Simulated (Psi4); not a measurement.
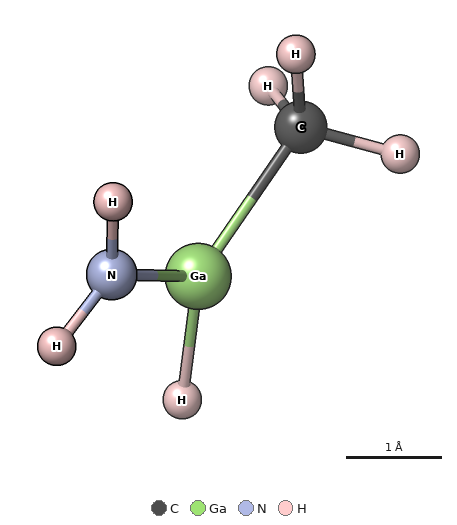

Fig. 1: The structure as given in the input (ball-and-stick view, seen at a tilt). Sticks mark near contacts.

## CH$_{6}$GaN: excited-state calculation (part 1 of 2)

The run: excited-state calculation of CH$_{6}$GaN, SMILES [CH3][GaH][NH2]. Method and program: EOM-CC2/6-31G*, RHF (Psi4 1.11).

The geometry comes from this level: PBE0-D4/def2-TZVP.

The input (calc.py)
```python
import psi4

psi4.set_memory('1600 MB')
psi4.set_num_threads(1)
psi4.set_output_file('run.log', False)

molecule = psi4.geometry("""
C     -0.52742256     1.78522427    -2.12556394
Ga     0.97018539    -1.00514533    -0.19728741
N     -0.12887932    -1.52614282     3.01751468
H     -1.42863295     1.07393136    -3.84200218
H      0.93239087     3.12220550    -2.71289082
H     -1.93942592     2.80340871    -1.02064108
H      3.05738790    -2.87484035    -1.15027629
H      0.52250927    -2.90375316     4.15305110
H     -1.45811268    -0.47488818     3.87809595
units au
symmetry c1
""")

psi4.set_options(dict(basis='6-31G*', reference='rhf', puream=True, scf_type='pk', num_frozen_docc=11, roots_per_irrep=[3]))

e, wfn = psi4.energy("eom-cc2", molecule=molecule, return_wfn=True)
print('E =', round(e, 9))
```

Machine: 1 thread of Intel Xeon (Granite Rapids), 12 GiB of memory available, shared host.

Run as:
```bash
python calc.py
```

The program's output
```
h
    h
    h

    -----------------------------------------------------------------------

    Memory:     1.5 GiB
    Threads:    1
                ecpint, einsums, f̶o̶r̶t̶e̶, gauxc, gcp, g̶d̶m̶a̶, geometric, g̶p̶u̶_̶d̶f̶c̶c̶,
                i̶n̶t̶e̶g̶r̶a̶t̶o̶r̶x̶x̶, i̶p̶i̶, libefp, m̶d̶i̶, m̶p̶2̶d̶, m̶r̶c̶c̶, ooo,
                o̶p̶e̶n̶f̶e̶r̶m̶i̶o̶n̶p̶s̶i̶4̶, pcmsolver, p̶s̶i̶4̶f̶o̶c̶k̶c̶i̶, p̶s̶i̶x̶a̶s̶,
                p̶y̶e̶i̶n̶s̶u̶m̶s̶, r̶e̶s̶p̶, s̶i̶m̶i̶n̶t̶, s̶n̶s̶m̶p̶2̶,
                v̶2̶r̶d̶m̶_̶c̶a̶s̶s̶c̶f̶

   => Loading Basis Set <=

    Name: 6-31G*
    Role: ORBITAL
    Keyword: BASIS

         ---------------------------------------------------------
                                   SCF
                              RHF Reference
                        1 Threads,   1525 MiB Core
         ---------------------------------------------------------

  ==> Geometry <==

    Molecular point group: c1
    Full point group: C1

    Geometry (in Bohr), charge = 0, multiplicity = 1:

       Center              X                  Y                   Z               Mass
    ------------   -----------------  -----------------  -----------------  -----------------
         C           -1.105982813218     2.463371442566    -2.149821950726    12.000000000000
         GA           0.391625136782    -0.326998157434    -0.221545420726    68.925573500000
         N           -0.707439573218    -0.847995647434     2.993256669274    14.003074004430
         H           -2.007193203218     1.752078532566    -3.866260190726     1.007825032230
         H            0.353830616782     3.800352672566    -2.737148830726     1.007825032230
         H           -2.517986173218     3.481555882566    -1.044899090726     1.007825032230
         H            2.478827646782    -2.196693177434    -1.174534300726     1.007825032230
         H           -0.056050983218    -2.225605987434     4.128793089274     1.007825032230
         H           -2.036672933218     0.203258992566     3.853837939274     1.007825032230

  Running in c1 symmetry.

  Rotational constants: A =      0.57701  B =      0.18465  C =      0.14360 [cm^-1]
  Rotational constants: A =  17298.20867  B =   5535.57802  C =   4304.93918 [MHz]
  Nuclear repulsion =  188.630644604394490

  Charge       = 0
  Multiplicity = 1
  Electrons    = 50
  Nalpha       = 25
  Nbeta        = 25

  ==> Algorithm <==

  SCF Algorithm Type is PK.
  DIIS enabled.
  MOM disabled.
  Fractional occupation disabled.
  Guess Type is SAD.
  Energy threshold   = 1.00e-08
  Density threshold  = 1.00e-08
  Integral threshold = 1.00e-12

  ==> Primary Basis <==

  Basis Set: 6-31G*
    Blend: 6-31G*
    Number of shells: 36
    Number of basis functions: 72
    Number of Cartesian functions: 77
    Spherical Harmonics?: true
    Max angular momentum: 2

  ==> Integral Setup <==

  Using in-core PK algorithm.
   Calculation information:
      Number of atoms:                   9
      Number of AO shells:              36
      Number of primitives:             97
      Number of atomic orbitals:        77
      Number of basis functions:        72

      Integral cutoff                 1.00e-12
      Number of threads:                 1

  Performing in-core PK
  Using 6909012 doubles for integral storage.
  We computed 209235 shell quartets total.
  Whereas there are 222111 unique shell quartets.

  ==> DiskJK: Disk-Based J/K Matrices <==

    J tasked:                  Yes
    K tasked:                  Yes
    wK tasked:                  No
    Memory [MiB]:             1144
    Schwarz Cutoff:          1E-12

  Minimum eigenvalue in the overlap matrix is 1.5386597664E-02.
  Reciprocal condition number of the overlap matrix is 3.1866473126E-03.
    Using symmetric orthogonalization.

  ==> Pre-Iterations <==

  SCF Guess: Superposition of Atomic Densities via on-the-fly atomic UHF (no occupation information).

   -------------------------
    Irrep   Nso     Nmo
   -------------------------
     A         72      72
   -------------------------
    Total      72      72
   -------------------------

  ==> Iterations <==

                        Total Energy        Delta E     RMS |[F,P]|

   @RHF iter SAD: -2014.09666650731310   -2.01410e+03   0.00000e+00
   @RHF iter   1: -2017.21538169615542   -3.11872e+00   3.63241e-02 DIIS/ADIIS
   @RHF iter   2: -2017.44078161920447   -2.25400e-01   3.87096e-02 DIIS/ADIIS
   @RHF iter   3: -2018.76807519895942   -1.32729e+00   2.37460e-03 DIIS/ADIIS
   @RHF iter   4: -2018.77649231332293   -8.41711e-03   2.93785e-04 DIIS/ADIIS
   @RHF iter   5: -2018.77681707279908   -3.24759e-04   8.34560e-05 DIIS
   @RHF iter   6: -2018.77685540262019   -3.83298e-05   2.61793e-05 DIIS
   @RHF iter   7: -2018.77685984242157   -4.43980e-06   7.88589e-06 DIIS
   @RHF iter   8: -2018.77686048863575   -6.46214e-07   2.52801e-06 DIIS
   @RHF iter   9: -2018.77686052958256   -4.09468e-08   9.10843e-07 DIIS
   @RHF iter  10: -2018.77686053433445   -4.75188e-09   1.89179e-07 DIIS
   @RHF iter  11: -2018.77686053463435   -2.99906e-10   3.42399e-08 DIIS
   @RHF iter  12: -2018.77686053464345   -9.09495e-12   6.98757e-09 DIIS
  Energy and wave function converged.

  ==> Post-Iterations <==

    Orbital Energies [Eh]
    ---------------------

    Doubly Occupied:

       1A   -378.810244     2A    -48.188032     3A    -42.519991
       4A    -42.516707     5A    -42.516213     6A    -15.520086
       7A    -11.196436     8A     -6.399046     9A     -4.494082
      10A     -4.488542    11A     -4.487620    12A     -1.192760
      13A     -1.181119    14A     -1.181031    15A     -1.178562
      16A     -1.176615    17A     -1.079794    18A     -0.916283
      19A     -0.629963    20A     -0.594277    21A     -0.544195
      22A     -0.540012    23A     -0.457015    24A     -0.400342
      25A     -0.380164

    Virtual:

      26A      0.088600    27A      0.131610    28A      0.134397
      29A      0.165049    30A      0.251956    31A      0.285021
      32A      0.302949    33A      0.315930    34A      0.330228
      35A      0.351303    36A      0.372806    37A      0.453017
      38A      0.478756    39A      0.603833    40A      0.668612
      41A      0.679065    42A      0.724668    43A      0.846445
      44A      0.881863    45A      0.899618    46A      0.989253
      47A      1.051118    48A      1.136419    49A      1.168747
      50A      1.184985    51A      1.222492    52A      1.259700
      53A      1.282338    54A      1.327579    55A      1.451738
      56A      1.475801    57A      1.504762    58A      1.994349
      59A      2.061707    60A      2.131180    61A      2.170561
      62A      2.380520    63A      2.490665    64A      2.533760
      65A      2.609233    66A      2.632173    67A      2.768816
      68A      3.325725    69A      3.365487    70A      3.402382
      71A      3.502520    72A      3.585700

    Final Occupation by Irrep:
              A
    DOCC [    25 ]
    NA   [    25 ]
    NB   [    25 ]

  @RHF Final Energy: -2018.77686053464345

   => Energetics <=

    Nuclear Repulsion Energy =            188.6306446043944902
    One-Electron Energy =               -3189.6367460054216281
    Two-Electron Energy =                 982.2292408663836341
    Total Energy =                      -2018.7768605346434470

Computation Completed

Properties will be evaluated at   0.000000,   0.000000,   0.000000 [a0]

Properties computed using the SCF density matrix

 Multipole Moments:

 ------------------------------------------------------------------------------------
     Multipole            Electronic (a.u.)      Nuclear  (a.u.)        Total (a.u.)
 ------------------------------------------------------------------------------------

 L = 1.  Multiply by 2.5417464519 to convert [e a0] to [Debye]
 Dipole X            :          3.0549150           -3.2328397           -0.1779247
 Dipole Y            :         -3.4070582            3.5222632            0.1152050
 Dipole Z            :         -0.1835671            0.3457456            0.1621785
 Magnitude           :                                                    0.2668918

 ------------------------------------------------------------------------------------

	total time  =          2 seconds =       0.03 minutes
 MINTS: Wrapper to libmints.

   Calculation information:
      Number of threads:                 1
      Number of atoms:                   9
      Number of AO shells:              36
      Number of SO shells:              36
      Number of primitives:             97
      Number of atomic orbitals:        77
      Number of basis functions:        72

      Number of irreps:                  1
      Integral cutoff                 1.00e-12
      Number of functions per irrep: [  72 ]

 OEINTS: Overlap, kinetic, potential, dipole, and quadrupole integrals
         stored in file 35.

      Computing two-electron integrals...done
      Computed 3206377 non-zero two-electron integrals.
        Stored in file 33.

	Wfn Parameters:
	--------------------
	Wavefunction         = CC2
	Number of irreps     = 1
	Number of MOs        = 72
	Number of active MOs = 61
	AO-Basis             = NONE
	Semicanonical        = false
	Reference            = RHF
	Print Level          = 1

	IRREP	# MOs	# FZDC	# DOCC	# SOCC	# VIRT	# FZVR
	-----	-----	------	------	------	------	------
	 A	   72	    11	    14	    0	    47	    0
	Transforming integrals...
	IWL integrals will be deleted.
	(OO|OO)...
	Presorting SO-basis two-electron integrals.
	Sorting File: SO Ints (nn|nn) nbuckets = 1
	Constructing frozen core operators
	Starting first half-transformation.
	Sorting half-transformed integrals.
	First half integral transformation complete.
	Starting second half-transformation.
	Two-electron integral transformation complete.
	(OO|OV)...
	Starting second half-transformation.
	Two-electron integral transformation complete.
	(OO|VV)...
	Starting second half-transformation.
	Two-electron integral transformation complete.
	(OV|OO)...
	Starting first half-transformation.
	Sorting half-transformed integrals.
	First half integral transformation complete.
	Starting second half-transformation.
	Two-electron integral transformation complete.
	(OV|OV)...
	Starting second half-transformation.
	Two-electron integral transformation complete.
	(OV|VV)...
	Starting second half-transformation.
	Two-electron integral transformation complete.
	(VV|OO)...
	Starting first half-transformation.
	Sorting half-transformed integrals.
	First half integral transformation complete.
	Starting second half-transformation.
	Two-electron integral transformation complete.
	(VV|OV)...
	Starting second half-transformation.
	Two-electron integral transformation complete.
	(VV|VV)...
	Starting second half-transformation.
	Two-electron integral transformation complete.
	Frozen core energy     =  -2037.63313837796613

	Size of irrep 0 of <ab|cd> integrals:      4.880 (MW) /     39.037 (MB)
	Total:                                     4.880 (MW) /     39.037 (MB)

	Size of irrep 0 of <ia|bc> integrals:      1.454 (MW) /     11.628 (MB)
	Total:                                     1.454 (MW) /     11.628 (MB)

	Size of irrep 0 of tijab amplitudes:       0.433 (MW) /      3.464 (MB)
	Total:                                     0.433 (MW) /      3.464 (MB)

	Nuclear Rep. energy          =    188.63064460439449
	SCF energy                   =  -2018.77686053464345
	One-electron energy          =   -316.64446912849581
	Two-electron energy          =    146.87010236742285
	Reference energy             =  -2018.77686053464458

	total time  =          2 seconds =       0.03 minutes
            **************************
            *                        *
            *        CCENERGY        *
            *                        *
            **************************

    Nuclear Rep. energy (wfn)     =  188.630644604394490
    SCF energy          (wfn)     = -2018.776860534643447
    Reference energy    (file100) = -2018.776860534644584

    Input parameters:
    -----------------
    Wave function   =     CC2
    Reference wfn   =     RHF
    Brueckner       =     No
    Memory (Mbytes) =     1600.0
    Maxiter         =     50
    R_Convergence   =     1.0e-07
    E_Convergence   =     1.0e-06
    Restart         =     Yes
    DIIS            =     Yes
    AO Basis        =     NONE
    ABCD            =     NEW
    Cache Level     =     2
    Cache Type      =     LOW
    Print Level     =     1
    Num. of threads =     1
    # Amps to Print =     10
    Print MP2 Amps? =     No
    Analyze T2 Amps =     No
    Print Pair Ener =     No
    Local CC        =     No
    SCS-MP2         =     False
    SCSN-MP2        =     False
    SCS-CCSD        =     False
```

Timing: the Psi4 run behind this (9 atoms in its input) took 25 s of wall time on one thread of Intel Xeon 6975P-C (Granite Rapids). The machine was shared with other jobs.
